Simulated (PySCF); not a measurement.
## NMR shielding calculation of C4H12F2O2Si3

C4H12F2O2Si3, SMILES C=C[Si@H](F)[Si@@H](OC)[Si@H](F)OC, computed with GIAO PBE0/6-31G* NMR shielding, non-relativistic, gas phase (PySCF 2.14.0).

The geometry comes from this level: GFN2-xTB. Figures and captions count atoms from 1; the log counts them from 0 in places.

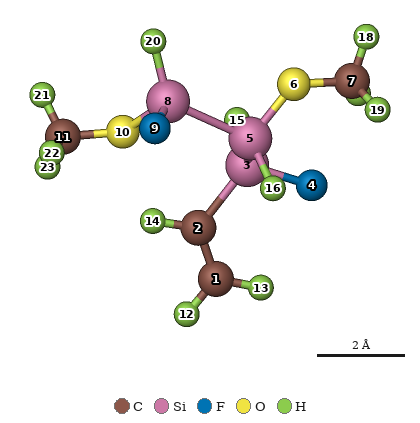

The structure (ball-and-stick view, seen at a tilt; atoms are numbered from 1 in the order of the input).

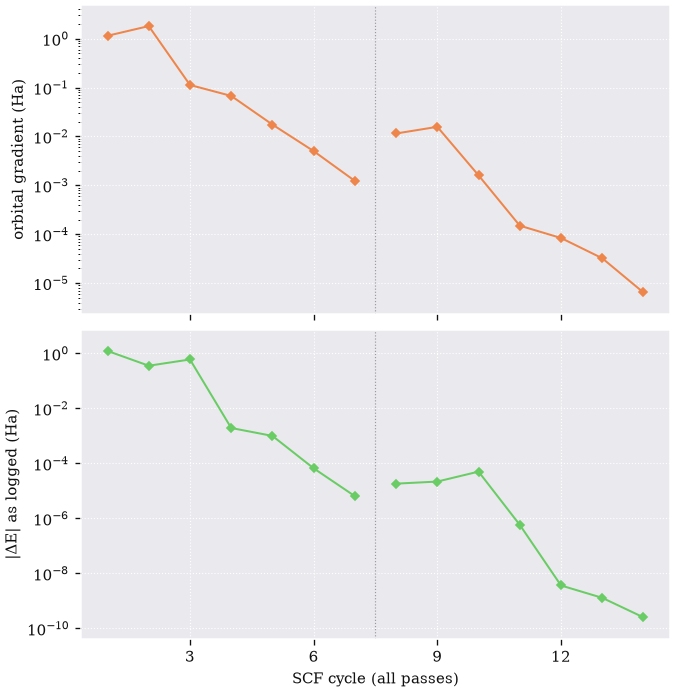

Convergence of the self-consistent field: orbital gradient and size of the energy change against the SCF cycle. The dotted line marks the change from a coarse to the final integration grid. The first 7 cycles use a coarse grid, the final grid takes over at cycle 8, and the field converges after 14 cycles in all.

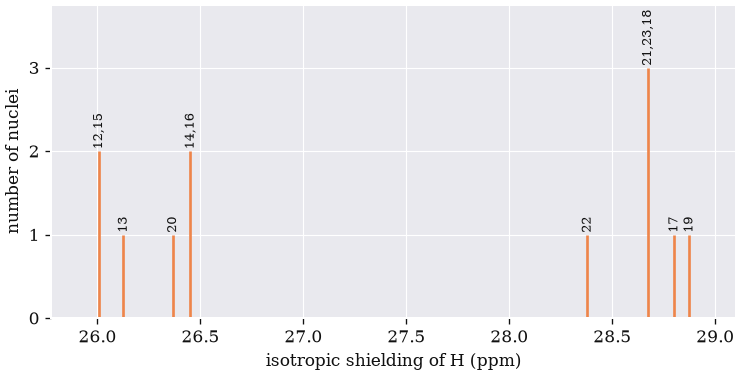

Isotropic shieldings of the hydrogen nuclei in this fixed geometry, labelled by atom number; shielding grows to the right, so chemical shift grows to the left. The least shielded is H12 (26.0 ppm), the most shielded H19 (28.9 ppm).

The input and output of the run follow.

## Input
```
{"job": {"xc": "PBE0", "basis": "6-31G*", "kind": "nmr", "pop": false}, "charge": 0, "multiplicity": 1}
C     -2.660598    -2.579630    -0.201369
C     -1.545818    -2.022686     0.247724
Si    -1.408476    -0.261299     0.889877
F     -2.932764     0.326693     0.920380
Si    -0.099812     1.146987    -0.419143
O     -0.049431     2.645011     0.218813
C     -1.133064     3.470144     0.528541
Si     2.117349     0.672333    -0.508539
F      2.677776     0.781573    -2.029565
O      2.024039    -0.912088    -0.177836
C      3.012828    -1.889322    -0.340396
H     -2.700497    -3.590682    -0.578687
H     -3.592666    -2.038516    -0.205375
H     -0.631579    -2.602563     0.230002
H     -1.143378    -0.306975     2.335484
H     -0.726109     1.237195    -1.768708
H     -1.864357     2.937468     1.139257
H     -0.759899     4.334012     1.078036
H     -1.624685     3.808119    -0.385230
H      3.231989     1.324835     0.179626
H      3.801970    -1.760519     0.402608
H      3.453336    -1.826125    -1.336210
H      2.549094    -2.866980    -0.209209
```

The first line tells a small driver script what to run in PySCF; the rest is the geometry in Å.

Run as:
```bash
OMP_NUM_THREADS=1 python <driver script> task.json out
```

## What the program printed
```
coarse grid: 21000 points
cycle   1  E = -1377.2665105376  dE =  1.230e+00  |g| = 1.148e+00  |ddm| = 4.338e+00
cycle   2  E = -1376.9092786262  dE =  3.572e-01  |g| = 1.811e+00  |ddm| = 2.805e+00
cycle   3  E = -1377.5111013844  dE = -6.018e-01  |g| = 1.131e-01  |ddm| = 1.885e+00
cycle   4  E = -1377.5130411867  dE = -1.940e-03  |g| = 6.758e-02  |ddm| = 1.669e-01
cycle   5  E = -1377.5140425405  dE = -1.001e-03  |g| = 1.753e-02  |ddm| = 7.211e-02
cycle   6  E = -1377.5141088951  dE = -6.635e-05  |g| = 5.020e-03  |ddm| = 1.825e-02
cycle   7  E = -1377.5141153361  dE = -6.441e-06  |g| = 1.232e-03  |ddm| = 5.431e-03
final grid: 190704 points
cycle   8  E = -1377.4234048500  dE = -1.835e-05  |g| = 1.151e-02  |ddm| = 2.119e-02
cycle   9  E = -1377.4233829784  dE =  2.187e-05  |g| = 1.576e-02  |ddm| = 2.058e-02
cycle  10  E = -1377.4234332688  dE = -5.029e-05  |g| = 1.604e-03  |ddm| = 1.253e-02
cycle  11  E = -1377.4234338517  dE = -5.829e-07  |g| = 1.499e-04  |ddm| = 1.551e-03
cycle  12  E = -1377.4234338553  dE = -3.635e-09  |g| = 8.384e-05  |ddm| = 2.164e-04
cycle  13  E = -1377.4234338566  dE = -1.292e-09  |g| = 3.232e-05  |ddm| = 9.530e-05
cycle  14  E = -1377.4234338569  dE = -2.519e-10  |g| = 6.440e-06  |ddm| = 3.682e-05
converged SCF energy = -1377.4234338569

GIAO shielding tensors (ppm)
atom      isotropic    diamagn.    paramagn.     s11        s22        s33       span
  0 C       66.098     255.016    -188.918    -47.995     62.273    184.016    232.011
  1 C       71.257     260.755    -189.499    -25.337     66.910    172.197    197.534
  2 Si     379.217     881.303    -502.086    308.230    364.282    465.139    156.908
  3 F      411.499     467.565     -56.066    364.800    421.472    448.226     83.425
  4 Si     400.958     883.688    -482.730    340.690    373.597    488.586    147.896
  5 O      360.355     393.151     -32.797    318.383    368.637    394.044     75.661
  6 C      143.013     243.669    -100.656    116.599    119.553    192.887     76.288
  7 Si     392.761     881.608    -488.847    362.329    384.739    431.214     68.885
  8 F      342.900     468.286    -125.385    272.810    356.919    398.972    126.162
  9 O      290.685     402.701    -112.016    229.490    284.372    358.192    128.702
 10 C      146.128     239.954     -93.826    118.755    126.143    193.486     74.731
 11 H       25.992      29.002      -3.010     22.780     25.727     29.470      6.690
 12 H       26.125      30.801      -4.676     22.786     24.890     30.700      7.914
 13 H       26.425      33.420      -6.995     24.859     25.189     29.228      4.369
 14 H       26.018      31.407      -5.389     23.050     25.073     29.931      6.881
 15 H       26.475      32.851      -6.376     24.180     25.479     29.767      5.587
 16 H       28.799      29.152      -0.352     23.907     28.598     33.893      9.986
 17 H       28.687      28.444       0.243     24.406     26.596     35.060     10.654
 18 H       28.873      28.445       0.428     25.362     26.324     34.932      9.570
 19 H       26.365      30.329      -3.965     23.143     24.101     31.850      8.707
 20 H       28.661      27.276       1.385     24.535     26.396     35.054     10.519
 21 H       28.378      27.364       1.014     23.532     26.890     34.713     11.181
 22 H       28.665      28.747      -0.082     23.983     27.459     34.553     10.570
```

## Results in brief

```tsv
quantity	value
outcome	converged
total energy	−1377.423434 hartree
HOMO	−7.21 eV
LUMO	−0.90 eV
dipole moment	1.45 D
isotropic shielding, C	66.1 to 146.1 ppm
isotropic shielding, Si	379.2 to 401.0 ppm
isotropic shielding, F	342.9 to 411.5 ppm
isotropic shielding, O	290.7 to 360.4 ppm
isotropic shielding, H	26.0 to 28.9 ppm
hardware	1 CPU thread, shared host
wall time	1.7 min
peak memory	0.94 GiB
```

Hardware used: one thread of Intel Xeon Platinum 8488C. The machine was shared with other jobs.
